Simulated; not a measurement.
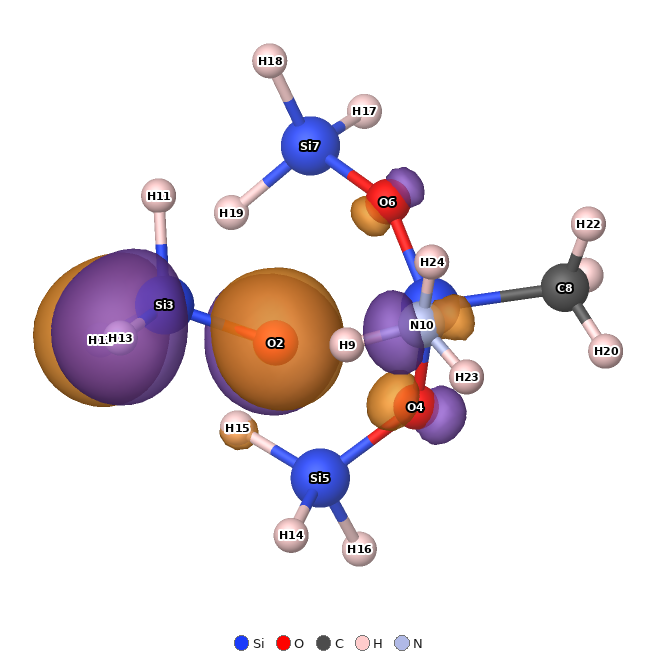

*CH₁₂NO₂Si₃···H₃OSi. The HOMO−1 at ±0.1 Å⁻³ᐟ² (orange and purple are the two phases), seen at a tilt.*

A transition-state structure; geometry: PBE0-D4/def2-TZVP.

Computed with an electronic-structure code, RKS PBE0-D4/def2-TZVPP.

```xyz
24

Si   -0.1904    0.6354    0.8493
O     0.8238   -0.1212   -1.0249
Si    1.3554   -1.4020   -1.8520
O    -1.0786    1.3995   -0.2652
Si   -1.1397    1.3116   -1.9236
O    -0.3586   -0.9253    1.2509
Si   -0.9994   -2.3646    0.7898
C    -0.6873    1.5094    2.4220
H     1.8001    0.7493   -0.1357
N     1.6231    1.1548    0.8310
H     1.5181   -2.6082   -0.9765
H     0.4453   -1.7936   -2.9680
H     2.7036   -1.1348   -2.4457
H     0.0331    1.9381   -2.5789
H    -1.4417   -0.0388   -2.4485
H    -2.3155    2.1716   -2.2454
H    -2.2872   -2.5485    1.5093
H    -0.0632   -3.4451    1.1801
H    -1.2554   -2.3969   -0.6709
H    -0.5576    2.5928    2.3483
H    -1.7456    1.3256    2.6232
H    -0.1249    1.1495    3.2883
H     1.7675    2.1562    0.9019
H     2.1755    0.6854    1.5410
```

What is the character of this orbital?

Answer. Its weight (Hirshfeld) is mainly on O2 (about 45 %), Si3 (about 15 %), H13 (about 15 %) and H12 (about 10 %). Its energy is −7.61 eV.

Run time: the PBE0-D4/def2-TZVPP run behind this (24 atoms in its input) took 8 s of wall time on one NVIDIA H100 GPU, with 4 threads of AMD EPYC 7R13. Launch command: `dft run in.yaml --threads 4 --pin off --events-out ev --progress --plain --max-ram 66560MiB --backend cuda --devices 0, --max-vram 37GiB`. The host and GPU were shared, so the time is rough. The program was a development build.
